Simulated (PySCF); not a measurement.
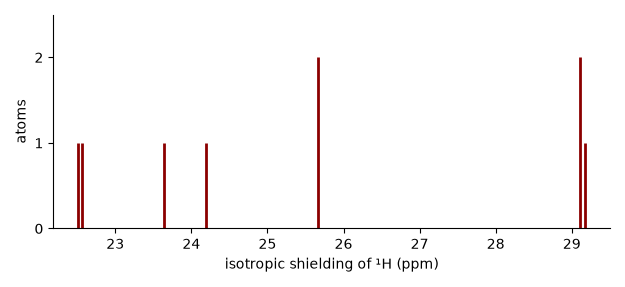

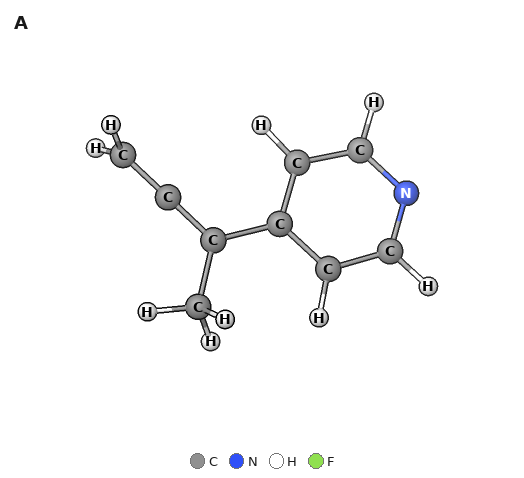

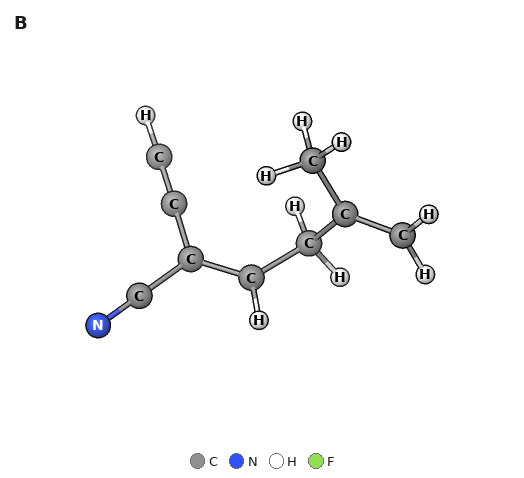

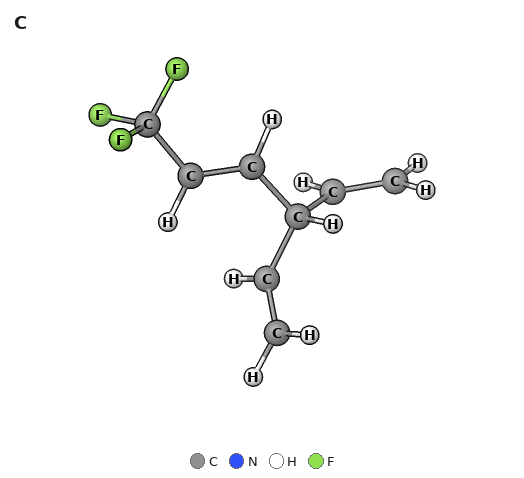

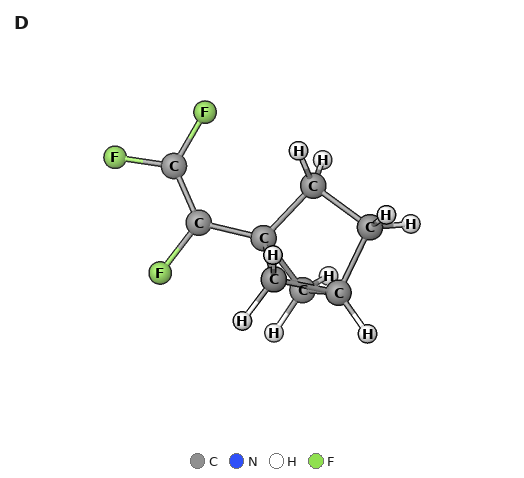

The sticks are computed shieldings of one of the molecules, for one fixed geometry (PBE0-D3(BJ)/def2-SVP) with near-equal lines merged to their mean. Low shielding means a high chemical shift. Method: GIAO PBE0/pcSseg-1 NMR shielding, non-relativistic, IEF-PCM benzene (PySCF 2.14.0).

**Which molecule gives this pattern?**

A, `C=C=C(C)c1ccncc1`. Its 9 H atoms give lines at 22.52, 22.57, 23.64, 24.19, 25.66 (2 atoms), 29.11 (2 atoms), 29.17 ppm.

Timing: 4 timed runs behind this (PBE0/pcSseg-1 NMR shielding; inputs of 19 to 20 atoms) took 64 s to 1.8 min of wall time each, on one thread (processor not recorded).
